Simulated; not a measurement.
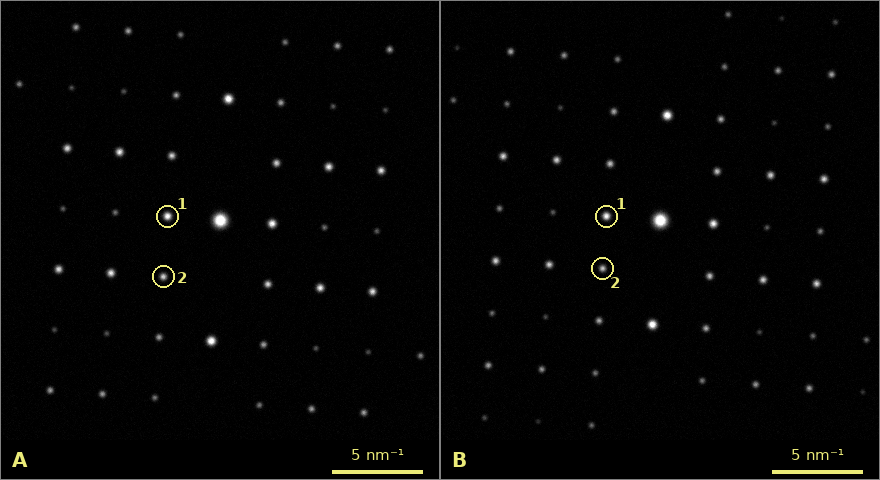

Kinematic electron diffraction patterns (300 kV, B = 0.5 Å², same scale) along [010] of the run's own cell, for the start and the end of one relaxation of HfF2 with the program, DFT, PAW plane waves, r2scan. k mesh 6×6×5. The start is a generated model structure, and the relaxation ends in the nearest stationary point of its symmetry, not necessarily the ground state. Spot 1 is -1 0 0 and spot 2 is -1 0 1 in both.

Start structure:

```yaml
crystal:
  lattice:
    - [3.43862, 0.00000, 0.00000]
    - [1.71931, -6.82199, 0.00000]
    - [0.00000, 0.00000, -3.40959]
  atoms:
    - { symbol: F, position: [0.44100, 0.11800, 0.75000] }
    - { symbol: F, position: [0.55900, 0.88200, 0.25000] }
    - { symbol: Hf, position: [0.10600, 0.78800, 0.75000] }
    - { symbol: Hf, position: [0.89400, 0.21200, 0.25000] }
    - { symbol: F, position: [0.75000, 0.50000, 0.75000] }
    - { symbol: F, position: [0.25000, 0.50000, 0.25000] }
```

Question: Which pattern belongs to the start structure, and which to the relaxed one?

Answer: B is the start: its cell gives d(1) = 3.334 Å, d(2) = 2.384 Å and an angle of 44.4°. A is the relaxed structure, with d(1) = 3.410 Å (+2.3 %), d(2) = 2.230 Å (-6.5 %) and 49.2°.

Question: Name reflections whose intensity changes strongly on relaxation.

Answer: 2 0 -1 goes from 25 to 42 % of the strongest spot.

Question: Summarise the relaxation behind the change.

Answer: The volume changed by -7.7 % to 12.31 Å³ an atom; with the mean shift removed, the atoms moved by up to 0.78 Å relative to the cell; the space group stayed Cmcm (No. 63); the free energy fell by 630 meV an atom. Relaxed cell: a = 3.512 Å, b = 7.348 Å, c = 2.948 Å, α = 90.00°, β = 90.00°, γ = 76.17°.

Timing: the run behind this (6 atoms in its input) took 6.5 min (wall time) on 2 threads of Arm Neoverse V1. Launch command: `dft run input.yaml --threads 2 --pin off --max-ram 3584MiB --backend cpu --events-out ev --progress --plain --runs-dir out`. The host was shared, so the time is rough. The program was a development build.
